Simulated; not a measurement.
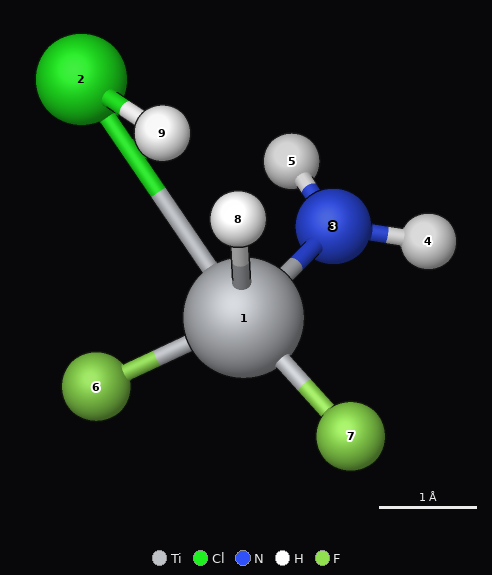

*The starting structure (ball-and-stick view, seen at a tilt; atoms are numbered from 1 in the order of the input). Sticks mark near contacts.*

# TiNH4ClF2: molecular dynamics (part 1 of 5)

TiNH4ClF2, computed with RKS r2SCANh/def2-SVP.

It belongs to a series of runs on one base structure; here: dynamics from the highest image of the converged band. Figures and captions count atoms from 1; the log counts them from 0 in places.

What the program printed:
```
Engine: dft, x86_64-unknown-linux-gnu
Functional definition: r2SCANh
  parameter a = 0.1
  parameter k0 = 0.174
  parameter k1 = 0.065
  parameter a1 = 4.9479
  exchange = (1 - a)*r2scan_x(k0 = k0, k1 = k1, a1 = a1) + a*exact_x
  correlation = r2scan_c
1234 factors; integrals over basis functions are off by at most 4.3e-4 eV
mean field evaluation 1: about -42603.0962 eV, gradient 7.5e1 eV
mean field evaluation 2: about -42376.3461 eV, gradient 3.7e2 eV
mean field evaluation 4: about -42612.5251 eV, gradient 2.6e1 eV
mean field evaluation 8: about -42613.8455 eV, gradient 2.7e-1 eV
mean field evaluation 16: about -42613.8647 eV, gradient 6.6e-5 eV
mean field -42613.86467770 eV, -1566.0306421904 hartree, gradient 2.0e-5 eV, S^2 0.000000; 0 other end points of the search recorded, 0 dependent functions left out
the calculation of the forces begins
reference -42613.86471728 eV, -1566.0306436450 hartree; 34, 34 occupied and 77, 77 virtual orbitals, 1234 factors
md step     0: t =     0.00 fs  T =   300.0 K  F+E_penalty+E_count = -42613.86467770 eV  E_kin = 0.271446 eV  conserved = -42613.59323170 eV  (30 SCF iters)
these checks for a lower state are left out or cut short: starts, cluster_reference, orbital_swaps, neighbouring_geometries, increment
1234 factors; integrals over basis functions are off by at most 4.3e-4 eV
mean field -42613.86148881 eV, -1566.0305250009 hartree, gradient 1.9e-5 eV, S^2 0.000000; 0 other end points of the search recorded, 0 dependent functions left out
the calculation of the forces begins
reference -42613.86152827 eV, -1566.0305264512 hartree; 34, 34 occupied and 77, 77 virtual orbitals, 1234 factors
md step     1: t =     0.50 fs  T =   296.5 K  F+E_penalty+E_count = -42613.86148881 eV  E_kin = 0.268306 eV  conserved = -42613.59318245 eV  (33 SCF iters)
[... from here on the SCF iterations and repeated set-up lines of each step are left out, up to the last step ...]
md step     2: t =     1.00 fs  T =   287.2 K  F+E_penalty+E_count = -42613.85289480 eV  E_kin = 0.259844 eV  conserved = -42613.59305120 eV  (33 SCF iters)
md step     3: t =     1.50 fs  T =   274.2 K  F+E_penalty+E_count = -42613.84096398 eV  E_kin = 0.248072 eV  conserved = -42613.59289196 eV  (33 SCF iters)
md step     4: t =     2.00 fs  T =   260.2 K  F+E_penalty+E_count = -42613.82821759 eV  E_kin = 0.235458 eV  conserved = -42613.59275931 eV  (33 SCF iters)
md step     5: t =     2.50 fs  T =   247.6 K  F+E_penalty+E_count = -42613.81676356 eV  E_kin = 0.224071 eV  conserved = -42613.59269224 eV  (33 SCF iters)
md step     6: t =     3.00 fs  T =   237.6 K  F+E_penalty+E_count = -42613.80767151 eV  E_kin = 0.214966 eV  conserved = -42613.59270543 eV  (34 SCF iters)
md step     7: t =     3.50 fs  T =   229.8 K  F+E_penalty+E_count = -42613.80073029 eV  E_kin = 0.207942 eV  conserved = -42613.59278795 eV  (34 SCF iters)
md step     8: t =     4.00 fs  T =   222.9 K  F+E_penalty+E_count = -42613.79462759 eV  E_kin = 0.201723 eV  conserved = -42613.59290477 eV  (34 SCF iters)
md step     9: t =     4.50 fs  T =   215.0 K  F+E_penalty+E_count = -42613.78751801 eV  E_kin = 0.194515 eV  conserved = -42613.59300339 eV  (34 SCF iters)
md step    10: t =     5.00 fs  T =   204.3 K  F+E_penalty+E_count = -42613.77785192 eV  E_kin = 0.184821 eV  conserved = -42613.59303123 eV  (34 SCF iters)
md step    11: t =     5.50 fs  T =   190.4 K  F+E_penalty+E_count = -42613.76519890 eV  E_kin = 0.172241 eV  conserved = -42613.59295782 eV  (34 SCF iters)
md step    12: t =     6.00 fs  T =   174.5 K  F+E_penalty+E_count = -42613.75069805 eV  E_kin = 0.157899 eV  conserved = -42613.59279894 eV  (34 SCF iters)
md step    13: t =     6.50 fs  T =   159.3 K  F+E_penalty+E_count = -42613.73679153 eV  E_kin = 0.144171 eV  conserved = -42613.59262062 eV  (34 SCF iters)
md step    14: t =     7.00 fs  T =   147.8 K  F+E_penalty+E_count = -42613.72620339 eV  E_kin = 0.133693 eV  conserved = -42613.59251066 eV  (28 SCF iters)
md step    15: t =     7.50 fs  T =   141.6 K  F+E_penalty+E_count = -42613.72060850 eV  E_kin = 0.128081 eV  conserved = -42613.59252725 eV  (27 SCF iters)
md step    16: t =     8.00 fs  T =   140.5 K  F+E_penalty+E_count = -42613.71975803 eV  E_kin = 0.127097 eV  conserved = -42613.59266075 eV  (27 SCF iters)
md step    17: t =     8.50 fs  T =   142.3 K  F+E_penalty+E_count = -42613.72162171 eV  E_kin = 0.128781 eV  conserved = -42613.59284034 eV  (33 SCF iters)
md step    18: t =     9.00 fs  T =   144.2 K  F+E_penalty+E_count = -42613.72345176 eV  E_kin = 0.130472 eV  conserved = -42613.59297954 eV  (30 SCF iters)
md step    19: t =     9.50 fs  T =   143.8 K  F+E_penalty+E_count = -42613.72310062 eV  E_kin = 0.130077 eV  conserved = -42613.59302354 eV  (33 SCF iters)
md step    20: t =    10.00 fs  T =   140.3 K  F+E_penalty+E_count = -42613.71987825 eV  E_kin = 0.126910 eV  conserved = -42613.59296864 eV  (33 SCF iters)
md step    21: t =    10.50 fs  T =   134.6 K  F+E_penalty+E_count = -42613.71463495 eV  E_kin = 0.121783 eV  conserved = -42613.59285173 eV  (33 SCF iters)
md step    22: t =    11.00 fs  T =   128.7 K  F+E_penalty+E_count = -42613.70920645 eV  E_kin = 0.116480 eV  conserved = -42613.59272635 eV  (33 SCF iters)
md step    23: t =    11.50 fs  T =   124.8 K  F+E_penalty+E_count = -42613.70557842 eV  E_kin = 0.112937 eV  conserved = -42613.59264111 eV  (27 SCF iters)
md step    24: t =    12.00 fs  T =   124.3 K  F+E_penalty+E_count = -42613.70511234 eV  E_kin = 0.112486 eV  conserved = -42613.59262640 eV  (27 SCF iters)
md step    25: t =    12.50 fs  T =   127.5 K  F+E_penalty+E_count = -42613.70805487 eV  E_kin = 0.115367 eV  conserved = -42613.59268753 eV  (27 SCF iters)
md step    26: t =    13.00 fs  T =   133.3 K  F+E_penalty+E_count = -42613.71344289 eV  E_kin = 0.120636 eV  conserved = -42613.59280718 eV  (29 SCF iters)
md step    27: t =    13.50 fs  T =   139.8 K  F+E_penalty+E_count = -42613.71941011 eV  E_kin = 0.126468 eV  conserved = -42613.59294188 eV  (29 SCF iters)
md step    28: t =    14.00 fs  T =   144.6 K  F+E_penalty+E_count = -42613.72386133 eV  E_kin = 0.130822 eV  conserved = -42613.59303901 eV  (34 SCF iters)
md step    29: t =    14.50 fs  T =   146.2 K  F+E_penalty+E_count = -42613.72532115 eV  E_kin = 0.132272 eV  conserved = -42613.59304955 eV  (34 SCF iters)
md step    30: t =    15.00 fs  T =   144.5 K  F+E_penalty+E_count = -42613.72367763 eV  E_kin = 0.130722 eV  conserved = -42613.59295591 eV  (34 SCF iters)
md step    31: t =    15.50 fs  T =   141.1 K  F+E_penalty+E_count = -42613.72042722 eV  E_kin = 0.127637 eV  conserved = -42613.59279027 eV  (28 SCF iters)
md step    32: t =    16.00 fs  T =   138.7 K  F+E_penalty+E_count = -42613.71815192 eV  E_kin = 0.125522 eV  conserved = -42613.59262944 eV  (27 SCF iters)
md step    33: t =    16.50 fs  T =   140.1 K  F+E_penalty+E_count = -42613.71933224 eV  E_kin = 0.126775 eV  conserved = -42613.59255744 eV  (27 SCF iters)
md step    34: t =    17.00 fs  T =   146.4 K  F+E_penalty+E_count = -42613.72507121 eV  E_kin = 0.132457 eV  conserved = -42613.59261452 eV  (27 SCF iters)
md step    35: t =    17.50 fs  T =   156.6 K  F+E_penalty+E_count = -42613.73448611 eV  E_kin = 0.141715 eV  conserved = -42613.59277117 eV  (28 SCF iters)
md step    36: t =    18.00 fs  T =   168.2 K  F+E_penalty+E_count = -42613.74515042 eV  E_kin = 0.152203 eV  conserved = -42613.59294779 eV  (28 SCF iters)
md step    37: t =    18.50 fs  T =   178.2 K  F+E_penalty+E_count = -42613.75429320 eV  E_kin = 0.161228 eV  conserved = -42613.59306558 eV  (34 SCF iters)
md step    38: t =    19.00 fs  T =   184.5 K  F+E_penalty+E_count = -42613.76002263 eV  E_kin = 0.166938 eV  conserved = -42613.59308452 eV  (30 SCF iters)
md step    39: t =    19.50 fs  T =   186.7 K  F+E_penalty+E_count = -42613.76196666 eV  E_kin = 0.168952 eV  conserved = -42613.59301420 eV  (34 SCF iters)
md step    40: t =    20.00 fs  T =   186.0 K  F+E_penalty+E_count = -42613.76115636 eV  E_kin = 0.168259 eV  conserved = -42613.59289721 eV  (28 SCF iters)
md step    41: t =    20.50 fs  T =   184.1 K  F+E_penalty+E_count = -42613.75937691 eV  E_kin = 0.166591 eV  conserved = -42613.59278630 eV  (28 SCF iters)
md step    42: t =    21.00 fs  T =   183.0 K  F+E_penalty+E_count = -42613.75834522 eV  E_kin = 0.165622 eV  conserved = -42613.59272370 eV  (28 SCF iters)
md step    43: t =    21.50 fs  T =   183.8 K  F+E_penalty+E_count = -42613.75902737 eV  E_kin = 0.166294 eV  conserved = -42613.59273305 eV  (29 SCF iters)
md step    44: t =    22.00 fs  T =   186.2 K  F+E_penalty+E_count = -42613.76126761 eV  E_kin = 0.168456 eV  conserved = -42613.59281175 eV  (27 SCF iters)
md step    45: t =    22.50 fs  T =   188.9 K  F+E_penalty+E_count = -42613.76381866 eV  E_kin = 0.170884 eV  conserved = -42613.59293507 eV  (27 SCF iters)
md step    46: t =    23.00 fs  T =   189.8 K  F+E_penalty+E_count = -42613.76475440 eV  E_kin = 0.171698 eV  conserved = -42613.59305612 eV  (28 SCF iters)
md step    47: t =    23.50 fs  T =   186.9 K  F+E_penalty+E_count = -42613.76219943 eV  E_kin = 0.169077 eV  conserved = -42613.59312226 eV  (34 SCF iters)
md step    48: t =    24.00 fs  T =   179.1 K  F+E_penalty+E_count = -42613.75516169 eV  E_kin = 0.162070 eV  conserved = -42613.59309213 eV  (34 SCF iters)
md step    49: t =    24.50 fs  T =   167.1 K  F+E_penalty+E_count = -42613.74415921 eV  E_kin = 0.151199 eV  conserved = -42613.59296043 eV  (34 SCF iters)
md step    50: t =    25.00 fs  T =   153.1 K  F+E_penalty+E_count = -42613.73127294 eV  E_kin = 0.138501 eV  conserved = -42613.59277185 eV  (28 SCF iters)
md step    51: t =    25.50 fs  T =   140.2 K  F+E_penalty+E_count = -42613.71943527 eV  E_kin = 0.126827 eV  conserved = -42613.59260818 eV  (29 SCF iters)
md step    52: t =    26.00 fs  T =   131.1 K  F+E_penalty+E_count = -42613.71117454 eV  E_kin = 0.118628 eV  conserved = -42613.59254615 eV  (26 SCF iters)
md step    53: t =    26.50 fs  T =   126.9 K  F+E_penalty+E_count = -42613.70745827 eV  E_kin = 0.114849 eV  conserved = -42613.59260890 eV  (28 SCF iters)
md step    54: t =    27.00 fs  T =   126.6 K  F+E_penalty+E_count = -42613.70733519 eV  E_kin = 0.114582 eV  conserved = -42613.59275339 eV  (27 SCF iters)
md step    55: t =    27.50 fs  T =   127.9 K  F+E_penalty+E_count = -42613.70858866 eV  E_kin = 0.115691 eV  conserved = -42613.59289799 eV  (29 SCF iters)
md step    56: t =    28.00 fs  T =   128.2 K  F+E_penalty+E_count = -42613.70897703 eV  E_kin = 0.116005 eV  conserved = -42613.59297225 eV  (35 SCF iters)
md step    57: t =    28.50 fs  T =   126.4 K  F+E_penalty+E_count = -42613.70732471 eV  E_kin = 0.114375 eV  conserved = -42613.59294991 eV  (34 SCF iters)
md step    58: t =    29.00 fs  T =   122.8 K  F+E_penalty+E_count = -42613.70394979 eV  E_kin = 0.111098 eV  conserved = -42613.59285174 eV  (29 SCF iters)
md step    59: t =    29.50 fs  T =   119.0 K  F+E_penalty+E_count = -42613.70036666 eV  E_kin = 0.107641 eV  conserved = -42613.59272614 eV  (30 SCF iters)
md step    60: t =    30.00 fs  T =   117.1 K  F+E_penalty+E_count = -42613.69854044 eV  E_kin = 0.105915 eV  conserved = -42613.59262579 eV  (28 SCF iters)
md step    61: t =    30.50 fs  T =   118.8 K  F+E_penalty+E_count = -42613.70005502 eV  E_kin = 0.107465 eV  conserved = -42613.59259027 eV  (27 SCF iters)
md step    62: t =    31.00 fs  T =   124.7 K  F+E_penalty+E_count = -42613.70547741 eV  E_kin = 0.112841 eV  conserved = -42613.59263680 eV  (28 SCF iters)
md step    63: t =    31.50 fs  T =   134.1 K  F+E_penalty+E_count = -42613.71407827 eV  E_kin = 0.121321 eV  conserved = -42613.59275692 eV  (28 SCF iters)
md step    64: t =    32.00 fs  T =   144.8 K  F+E_penalty+E_count = -42613.72396885 eV  E_kin = 0.131052 eV  conserved = -42613.59291727 eV  (34 SCF iters)
md step    65: t =    32.50 fs  T =   154.3 K  F+E_penalty+E_count = -42613.73263646 eV  E_kin = 0.139572 eV  conserved = -42613.59306495 eV  (34 SCF iters)
md step    66: t =    33.00 fs  T =   159.8 K  F+E_penalty+E_count = -42613.73777561 eV  E_kin = 0.144631 eV  conserved = -42613.59314453 eV  (34 SCF iters)
md step    67: t =    33.50 fs  T =   160.3 K  F+E_penalty+E_count = -42613.73817062 eV  E_kin = 0.145055 eV  conserved = -42613.59311551 eV  (34 SCF iters)
md step    68: t =    34.00 fs  T =   156.2 K  F+E_penalty+E_count = -42613.73429318 eV  E_kin = 0.141312 eV  conserved = -42613.59298142 eV  (34 SCF iters)
md step    69: t =    34.50 fs  T =   149.7 K  F+E_penalty+E_count = -42613.72823312 eV  E_kin = 0.135437 eV  conserved = -42613.59279639 eV  (34 SCF iters)
md step    70: t =    35.00 fs  T =   143.9 K  F+E_penalty+E_count = -42613.72284555 eV  E_kin = 0.130199 eV  conserved = -42613.59264662 eV  (34 SCF iters)
md step    71: t =    35.50 fs  T =   141.3 K  F+E_penalty+E_count = -42613.72043619 eV  E_kin = 0.127833 eV  conserved = -42613.59260283 eV  (34 SCF iters)
md step    72: t =    36.00 fs  T =   142.6 K  F+E_penalty+E_count = -42613.72169876 eV  E_kin = 0.129023 eV  conserved = -42613.59267591 eV  (34 SCF iters)
md step    73: t =    36.50 fs  T =   146.7 K  F+E_penalty+E_count = -42613.72554636 eV  E_kin = 0.132733 eV  conserved = -42613.59281290 eV  (33 SCF iters)
md step    74: t =    37.00 fs  T =   151.4 K  F+E_penalty+E_count = -42613.72990462 eV  E_kin = 0.136971 eV  conserved = -42613.59293393 eV  (35 SCF iters)
md step    75: t =    37.50 fs  T =   154.7 K  F+E_penalty+E_count = -42613.73292201 eV  E_kin = 0.139942 eV  conserved = -42613.59297999 eV  (34 SCF iters)
md step    76: t =    38.00 fs  T =   155.8 K  F+E_penalty+E_count = -42613.73388276 eV  E_kin = 0.140944 eV  conserved = -42613.59293913 eV  (34 SCF iters)
md step    77: t =    38.50 fs  T =   155.4 K  F+E_penalty+E_count = -42613.73341936 eV  E_kin = 0.140579 eV  conserved = -42613.59284001 eV  (33 SCF iters)
md step    78: t =    39.00 fs  T =   155.1 K  F+E_penalty+E_count = -42613.73308062 eV  E_kin = 0.140349 eV  conserved = -42613.59273181 eV  (31 SCF iters)
md step    79: t =    39.50 fs  T =   156.8 K  F+E_penalty+E_count = -42613.73456862 eV  E_kin = 0.141907 eV  conserved = -42613.59266156 eV  (27 SCF iters)
md step    80: t =    40.00 fs  T =   161.7 K  F+E_penalty+E_count = -42613.73899045 eV  E_kin = 0.146330 eV  conserved = -42613.59266013 eV  (29 SCF iters)
md step    81: t =    40.50 fs  T =   169.8 K  F+E_penalty+E_count = -42613.74635981 eV  E_kin = 0.153624 eV  conserved = -42613.59273551 eV  (29 SCF iters)
md step    82: t =    41.00 fs  T =   179.7 K  F+E_penalty+E_count = -42613.75546686 eV  E_kin = 0.162596 eV  conserved = -42613.59287081 eV  (33 SCF iters)
md step    83: t =    41.50 fs  T =   189.1 K  F+E_penalty+E_count = -42613.76414986 eV  E_kin = 0.171122 eV  conserved = -42613.59302746 eV  (34 SCF iters)
md step    84: t =    42.00 fs  T =   195.4 K  F+E_penalty+E_count = -42613.76992478 eV  E_kin = 0.176773 eV  conserved = -42613.59315153 eV  (34 SCF iters)
md step    85: t =    42.50 fs  T =   196.3 K  F+E_penalty+E_count = -42613.77084011 eV  E_kin = 0.177649 eV  conserved = -42613.59319078 eV  (34 SCF iters)
md step    86: t =    43.00 fs  T =   191.4 K  F+E_penalty+E_count = -42613.76628625 eV  E_kin = 0.173167 eV  conserved = -42613.59311945 eV  (34 SCF iters)
md step    87: t =    43.50 fs  T =   181.7 K  F+E_penalty+E_count = -42613.75738243 eV  E_kin = 0.164424 eV  conserved = -42613.59295819 eV  (34 SCF iters)
md step    88: t =    44.00 fs  T =   170.0 K  F+E_penalty+E_count = -42613.74662927 eV  E_kin = 0.153854 eV  conserved = -42613.59277541 eV  (34 SCF iters)
md step    89: t =    44.50 fs  T =   159.3 K  F+E_penalty+E_count = -42613.73683530 eV  E_kin = 0.144177 eV  conserved = -42613.59265845 eV  (28 SCF iters)
md step    90: t =    45.00 fs  T =   151.6 K  F+E_penalty+E_count = -42613.72980033 eV  E_kin = 0.137140 eV  conserved = -42613.59265984 eV  (28 SCF iters)
md step    91: t =    45.50 fs  T =   146.7 K  F+E_penalty+E_count = -42613.72552000 eV  E_kin = 0.132755 eV  conserved = -42613.59276501 eV  (29 SCF iters)
md step    92: t =    46.00 fs  T =   143.1 K  F+E_penalty+E_count = -42613.72239411 eV  E_kin = 0.129489 eV  conserved = -42613.59290496 eV  (28 SCF iters)
md step    93: t =    46.50 fs  T =   138.4 K  F+E_penalty+E_count = -42613.71827031 eV  E_kin = 0.125270 eV  conserved = -42613.59300016 eV  (34 SCF iters)
md step    94: t =    47.00 fs  T =   131.1 K  F+E_penalty+E_count = -42613.71166163 eV  E_kin = 0.118658 eV  conserved = -42613.59300363 eV  (34 SCF iters)
md step    95: t =    47.50 fs  T =   121.1 K  F+E_penalty+E_count = -42613.70248478 eV  E_kin = 0.109568 eV  conserved = -42613.59291701 eV  (29 SCF iters)
md step    96: t =    48.00 fs  T =   109.7 K  F+E_penalty+E_count = -42613.69206158 eV  E_kin = 0.099282 eV  conserved = -42613.59277917 eV  (29 SCF iters)
md step    97: t =    48.50 fs  T =    99.3 K  F+E_penalty+E_count = -42613.68253294 eV  E_kin = 0.089890 eV  conserved = -42613.59264318 eV  (29 SCF iters)
md step    98: t =    49.00 fs  T =    92.2 K  F+E_penalty+E_count = -42613.67602595 eV  E_kin = 0.083469 eV  conserved = -42613.59255696 eV  (27 SCF iters)
md step    99: t =    49.50 fs  T =    89.9 K  F+E_penalty+E_count = -42613.67389272 eV  E_kin = 0.081343 eV  conserved = -42613.59255020 eV  (30 SCF iters)
md step   100: t =    50.00 fs  T =    92.4 K  F+E_penalty+E_count = -42613.67623742 eV  E_kin = 0.083610 eV  conserved = -42613.59262752 eV  (28 SCF iters)
md step   101: t =    50.50 fs  T =    98.4 K  F+E_penalty+E_count = -42613.68184379 eV  E_kin = 0.089077 eV  conserved = -42613.59276724 eV  (29 SCF iters)
md step   102: t =    51.00 fs  T =   105.7 K  F+E_penalty+E_count = -42613.68852879 eV  E_kin = 0.095604 eV  conserved = -42613.59292436 eV  (29 SCF iters)
md step   103: t =    51.50 fs  T =   111.4 K  F+E_penalty+E_count = -42613.69386130 eV  E_kin = 0.100819 eV  conserved = -42613.59304204 eV  (34 SCF iters)
md step   104: t =    52.00 fs  T =   113.8 K  F+E_penalty+E_count = -42613.69605693 eV  E_kin = 0.102986 eV  conserved = -42613.59307116 eV  (34 SCF iters)
md step   105: t =    52.50 fs  T =   112.4 K  F+E_penalty+E_count = -42613.69472197 eV  E_kin = 0.101726 eV  conserved = -42613.59299612 eV  (34 SCF iters)
md step   106: t =    53.00 fs  T =   108.5 K  F+E_penalty+E_count = -42613.69105856 eV  E_kin = 0.098204 eV  conserved = -42613.59285410 eV  (34 SCF iters)
md step   107: t =    53.50 fs  T =   104.5 K  F+E_penalty+E_count = -42613.68729210 eV  E_kin = 0.094574 eV  conserved = -42613.59271812 eV  (28 SCF iters)
md step   108: t =    54.00 fs  T =   102.6 K  F+E_penalty+E_count = -42613.68553023 eV  E_kin = 0.092867 eV  conserved = -42613.59266275 eV  (29 SCF iters)
md step   109: t =    54.50 fs  T =   103.8 K  F+E_penalty+E_count = -42613.68664811 eV  E_kin = 0.093935 eV  conserved = -42613.59271329 eV  (28 SCF iters)
md step   110: t =    55.00 fs  T =   107.3 K  F+E_penalty+E_count = -42613.68989582 eV  E_kin = 0.097062 eV  conserved = -42613.59283335 eV  (28 SCF iters)
md step   111: t =    55.50 fs  T =   111.1 K  F+E_penalty+E_count = -42613.69344259 eV  E_kin = 0.100492 eV  conserved = -42613.59295069 eV  (34 SCF iters)
md step   112: t =    56.00 fs  T =   113.3 K  F+E_penalty+E_count = -42613.69547535 eV  E_kin = 0.102474 eV  conserved = -42613.59300170 eV  (34 SCF iters)
md step   113: t =    56.50 fs  T =   113.0 K  F+E_penalty+E_count = -42613.69518529 eV  E_kin = 0.102223 eV  conserved = -42613.59296210 eV  (34 SCF iters)
md step   114: t =    57.00 fs  T =   110.9 K  F+E_penalty+E_count = -42613.69316572 eV  E_kin = 0.100315 eV  conserved = -42613.59285048 eV  (34 SCF iters)
md step   115: t =    57.50 fs  T =   108.8 K  F+E_penalty+E_count = -42613.69114524 eV  E_kin = 0.098433 eV  conserved = -42613.59271240 eV  (28 SCF iters)
md step   116: t =    58.00 fs  T =   109.1 K  F+E_penalty+E_count = -42613.69128558 eV  E_kin = 0.098686 eV  conserved = -42613.59259925 eV  (28 SCF iters)
md step   117: t =    58.50 fs  T =   113.6 K  F+E_penalty+E_count = -42613.69537100 eV  E_kin = 0.102820 eV  conserved = -42613.59255145 eV  (27 SCF iters)
```

Time and hardware: the r2SCANh/def2-SVP dynamics run behind this (9 atoms in its input) took 16 min (wall time) on 4 threads of Intel Xeon Platinum 8259CL (Skylake/Cascade Lake), with a peak memory of 0.36 GiB. Launch command: `dft run input.yaml --threads 4 --pin off --max-ram 5120MiB --backend cpu --events-out ev --progress --plain --runs-dir out`. The host was shared with other jobs. The program was a development build.
